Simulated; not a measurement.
# HOSi₂ (SMILES O1[Si]=[SiH]1) (doublet): what the fields show

Input file:

```
crystal:
  periodic: [false, false, false]
  atoms:
    - {symbol: O, position_ang: [0.570639, 1.118189, -0.318099]}
    - {symbol: Si, position_ang: [-0.417621, 1.031440, -1.645317]}
    - {symbol: Si, position_ang: [-0.134780, -0.470719, 0.151094]}
    - {symbol: H, position_ang: [1.122752, -1.325858, 0.150963]}
basis:
  gaussian: {orbitals: def2-TZVPD}
output: {forces: true, orbitals: {seedname: orbitals}}
hamiltonian: {xc: {name: PBE0}}
magnetization: {spin_polarized: true, initial_magnetization: 1}
```

Run with:

```sh
dft run input.yaml --threads 1 --pin off --max-ram 2610MiB --events-out events.jsonl --progress --plain --runs-dir runs
```

Geometry: PBE0-D3(BJ)/def2-SVP.

Computed with isolated molecule in a Gaussian basis; Kohn-Sham density functional theory, functional PBE0.

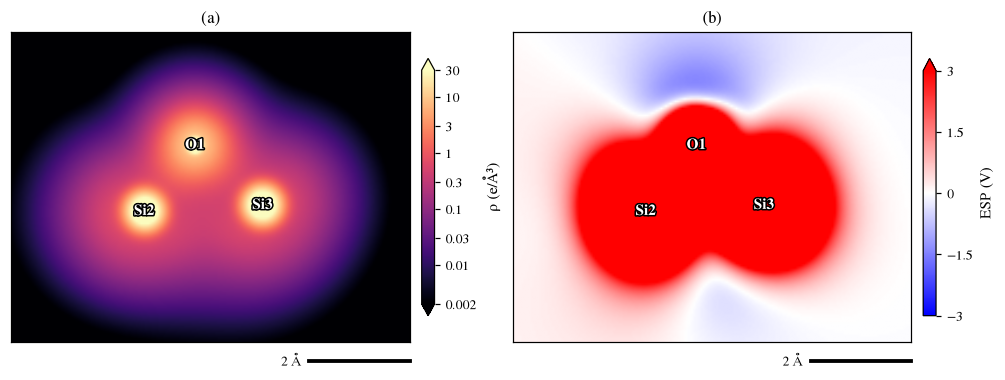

Figure 1. (a) total electron density; (b) electrostatic potential on the plane of atoms Si2, O1 and Si3.

Read the bonding off the picture.

The section cuts through O and Si sites. Si–O (1.66 Å): ρ is about 1.2 e/Å³ halfway. Si–Si (2.36 Å): ρ is about 0.47 e/Å³ halfway. Si–O (1.80 Å): ρ is about 0.85 e/Å³ halfway. In this plane, outside the dense part of the molecule, the potential is most negative (−1.4 V) near O1.

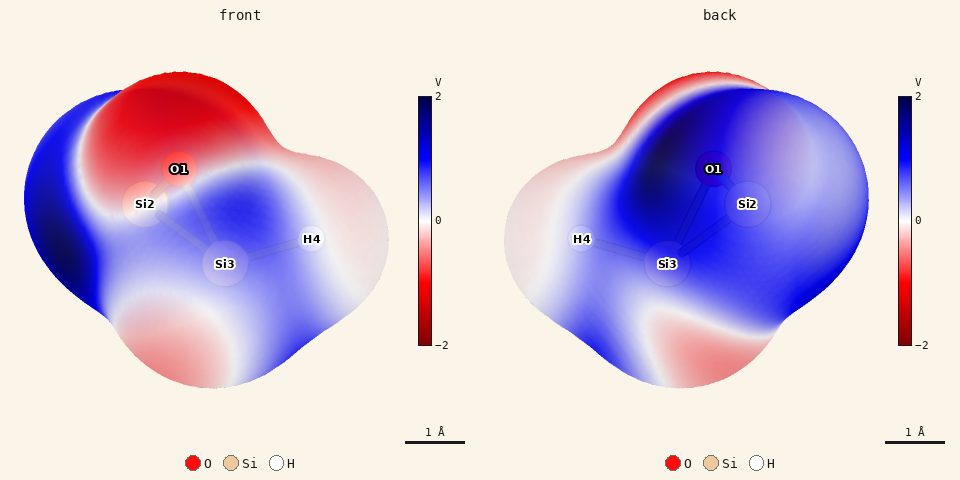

Figure 2. The electrostatic potential painted on the density surface at 0.002 e/bohr³, seen from the front and from behind; the colour scale runs from red (negative) to blue (positive).

Where is the surface potential most negative and most positive?

The most negative region (about −1.2 V, or −28 kcal/mol for a unit charge) lies over O1, the most positive (about +1.9 V, or +44 kcal/mol for a unit charge) over Si2. O1 is a likely acceptor of a hydrogen bond.

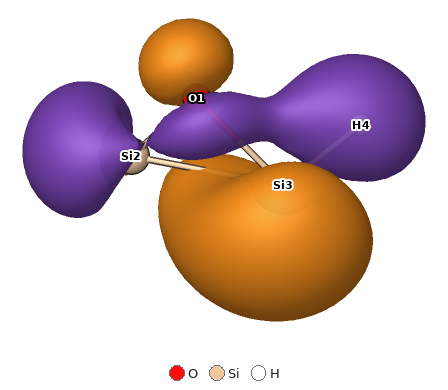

Figure 3. The HOMO−1 (α) at ±0.1 Å⁻³ᐟ² (orange and purple are the two phases), seen at an oblique angle.

Describe this orbital and give its energy.

It lies mainly on Si3 (about 55 %), Si2 (about 20 %), O1 (about 15 %) and H4 (about 15 %). Its energy is −7.01 eV.

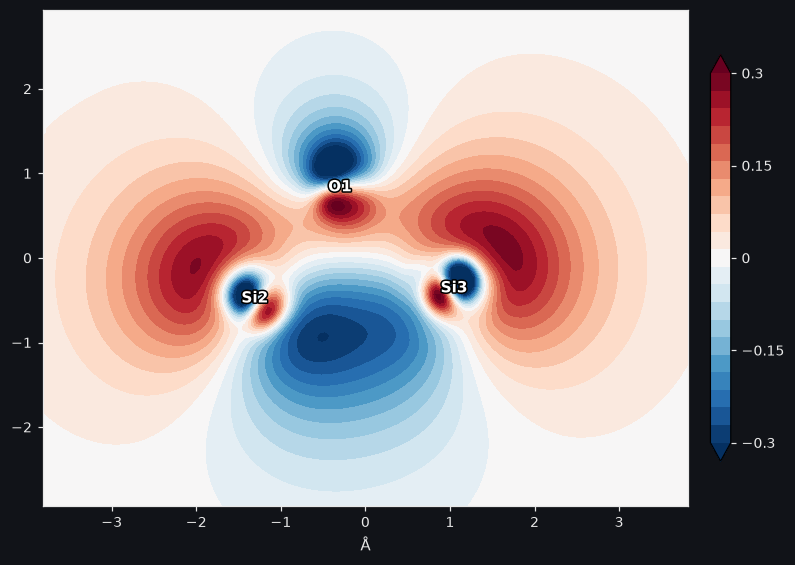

Figure 4. The HOMO (α) on the plane of atoms O1, Si3 and Si2 (values in Å⁻³ᐟ²; the overall sign is arbitrary).

What is the character of this orbital?

By Hirshfeld shares it lies mainly on Si3 (about 55 %), Si2 (about 35 %) and O1 (about 10 %). Its energy is −5.86 eV.

Timing: the run behind this (4 atoms in its input) took 8.7 s of wall time on one thread of Intel Xeon Platinum 8259CL (Skylake/Cascade Lake). The host was shared, and the program was a development build.
